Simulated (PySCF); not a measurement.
Input

```
{"job": {"kind": "nmr", "xc": "PBE0", "basis": "pcSseg-1"}, "charge": 0, "multiplicity": 1}
C     -3.069637     1.118071    -0.718274
C     -2.621693    -0.215362    -0.119230
C     -1.136286    -0.255313     0.036214
C     -0.337486    -1.110231    -0.577865
C      1.155301    -1.137930    -0.441152
O      1.606642    -0.189751     0.482590
Si     3.080098     0.307380     0.897032
C      3.997467     0.980969    -0.595935
N      4.546565     1.377771    -1.519980
H     -2.752194     1.945613    -0.088032
H     -2.632842     1.252459    -1.705096
H     -4.152726     1.149987    -0.810161
H     -3.086940    -0.338047     0.862901
H     -2.951403    -1.037162    -0.757847
H     -0.710645     0.494573     0.688708
H     -0.729632    -1.870601    -1.240139
H      1.613114    -0.946453    -1.422711
H      1.475658    -2.139765    -0.120513
H      3.947341    -0.764018     1.394949
H      2.754152     1.388491     1.809492
```

Launched as:

```sh
OMP_NUM_THREADS=1 python probes_run.py task.json out
```

Geometry: GFN2-xTB.

Method: PBE0/pcSseg-1, SCF density, gas phase, non-relativistic in PySCF.

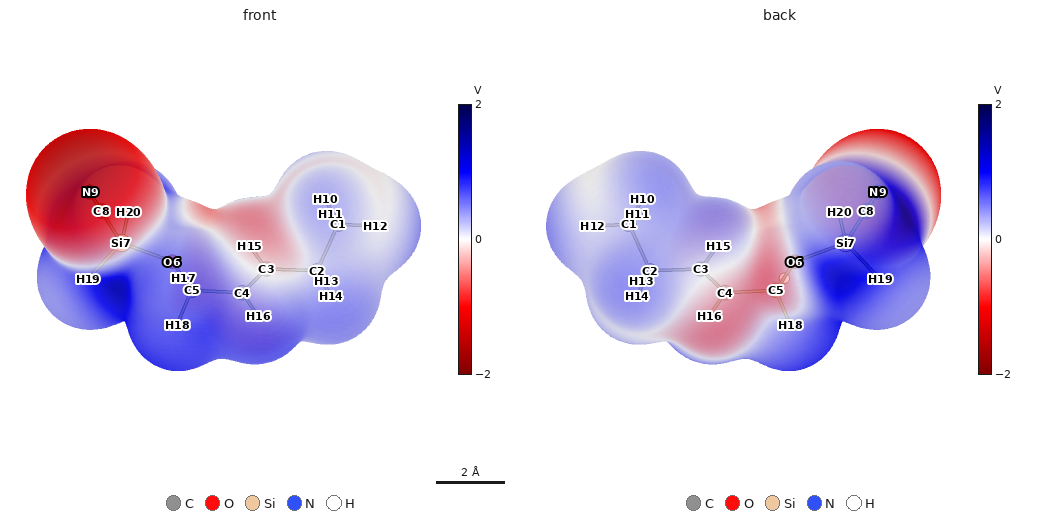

C6H11NOSi (SMILES CC/C=C/CO[SiH2]C#N). The electrostatic potential painted on the density surface at 0.001 e/bohr³, seen from the front and from behind; the colour scale runs from red (negative) to blue (positive).

**Describe the electrostatic potential map.**

The most negative region (about −1.5 V) lies over N9, the most positive (about +1.4 V) over Si7. N9 is a likely acceptor of a hydrogen bond.

The PBE0/pcSseg-1 NMR shielding run behind this (20 atoms in its input) took 1.8 min on one thread of Intel Xeon at 2.5 GHz, with a peak memory of 0.96 GiB. The host was shared with other jobs.
